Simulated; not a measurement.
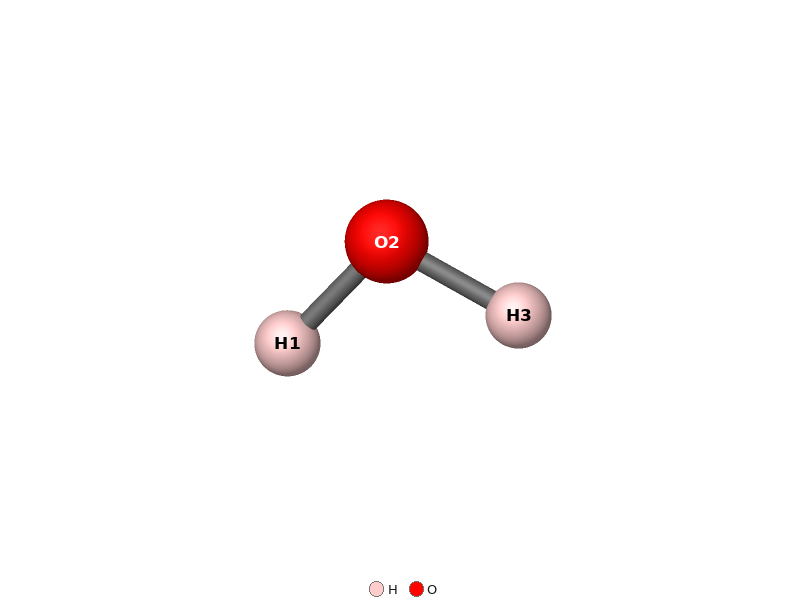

Harmonic vibrations computed with RKS PBE0-D4/def2-TZVP at a stationary point of the same level.

> How many imaginary frequencies does it have?

A minimum: no imaginary frequency, and the lowest mode lies at 1623 cm⁻¹.

> How many vibrational modes are there, and where do they lie?

3 modes: 1623, 3852, 3959 cm⁻¹.

Run time: the PBE0-D4/def2-TZVP vibrational analysis behind this (3 atoms in its input) took 0.66 s of wall time on 5 threads of AMD EPYC 7R13. The host was shared, and the program was a development build.
